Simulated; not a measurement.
# C$_{2}$H$_{6}$InNO$_{3}$: what the fields show

```yaml
atoms:
  - { symbol: C, position_ang: [0.8568, -2.0681, 2.1080] }
  - { symbol: C, position_ang: [0.4474, -1.1086, 1.1108] }
  - { symbol: N, position_ang: [0.1231, -0.3480, 0.3209] }
  - { symbol: In, position_ang: [-0.5183, 1.2510, -1.2792] }
  - { symbol: O, position_ang: [0.2641, 0.3470, -2.8750] }
  - { symbol: O, position_ang: [0.4669, 2.7914, -0.4829] }
  - { symbol: O, position_ang: [-2.4871, 1.1269, -0.9882] }
  - { symbol: H, position_ang: [0.0176, -2.2923, 2.7680] }
  - { symbol: H, position_ang: [1.1870, -2.9863, 1.6204] }
  - { symbol: H, position_ang: [1.6782, -1.6573, 2.6967] }
  - { symbol: H, position_ang: [-0.4209, -0.0249, -3.4347] }
  - { symbol: H, position_ang: [1.2270, 3.0316, -1.0171] }
  - { symbol: H, position_ang: [-2.8215, 1.9026, -0.5329] }
```

Geometry: PBE0-D4/def2-TZVP; core potentials replace the inner electrons of In.

The calculation used an electronic-structure code, RKS PBE0-D4/def2-TZVPP.

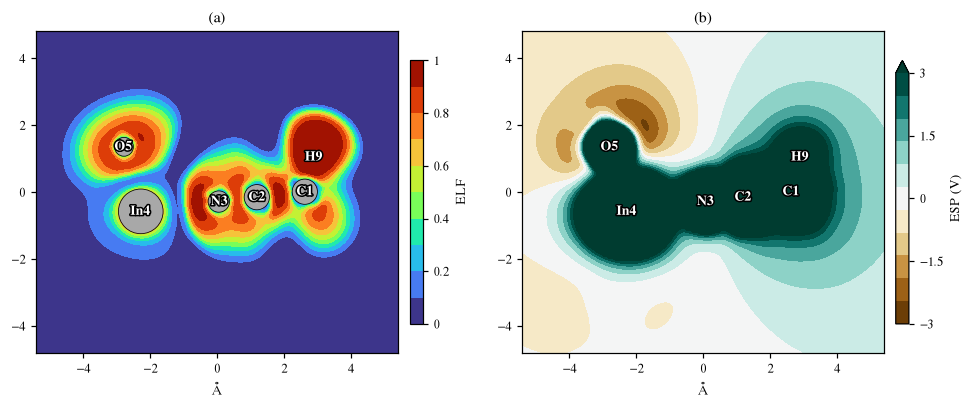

Figure 1. (a) electron localisation function; (b) electrostatic potential on the plane of atoms N3, In4 and O5. Grey discs cover the atomic cores in the ELF map.

Read the bonding off the picture.

Answer. The section cuts through C, N, In, O and H sites. C–N (1.14 Å): the ELF peaks at about 0.85 between the atoms (a short, multiple covalent bond). C–C (1.44 Å): the ELF peaks at about 0.95 between the atoms (localised, covalent bonding). In–O (1.99 Å): the ELF peaks at about 0.85 in the valence shell of O, 0.6 Å from its nucleus, and drops to about 0.15 between the two atoms. In–N (2.35 Å): the ELF peaks at about 0.95 in the valence shell of N, 0.6 Å from its nucleus, and drops to about 0.10 between the two atoms. C–H (1.09 Å): the ELF climbs to about 1 towards the hydrogen, as it does in any bond to H (an ordinary covalent bond to hydrogen). The ELF also peaks beside O5, away from the bonds: lone-pair regions. In this plane, outside the dense part of the molecule, the potential is most negative (−2.5 V) near O5.

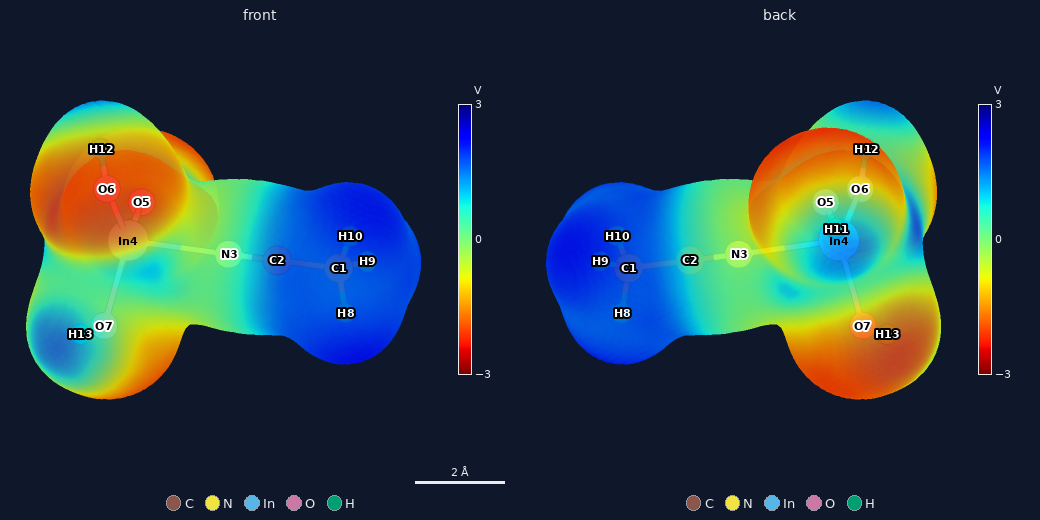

Figure 2. The electrostatic potential painted on the density surface at 0.002 e/bohr³, seen from the front and from behind; red is negative and blue positive.

Which sites attract a positive test charge, and which a negative one?

Answer. A positive charge is drawn to the negative regions and a negative charge to the positive ones. The most negative region (about −2.1 V) lies over O5, O6 and O7, the most positive (about +2.2 V) over H8, H9 and H10.

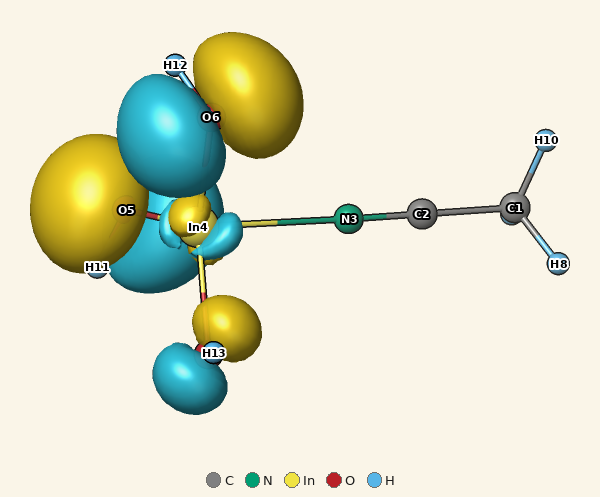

Figure 3. The HOMO at ±0.1 Å⁻³ᐟ² (yellow and cyan are the two phases), seen at a tilt.

Describe this orbital and give its energy.

Answer. It lies mainly on O5 (about 45 %), O6 (about 35 %) and In4 (about 10 %); largely a combination of lone pairs on O5 and O6. It is one of a degenerate set, so its orientation is arbitrary. Its energy is −7.55 eV.

Run time: the PBE0-D4/def2-TZVPP single point behind this (13 atoms in its input) took 8 s on 4 threads of Arm Neoverse V1. The command was `dft run in.yaml --threads 4 --pin off --events-out ev --progress --plain --max-ram 11315MiB`. The host was shared, so the time is rough. The program was a development build.
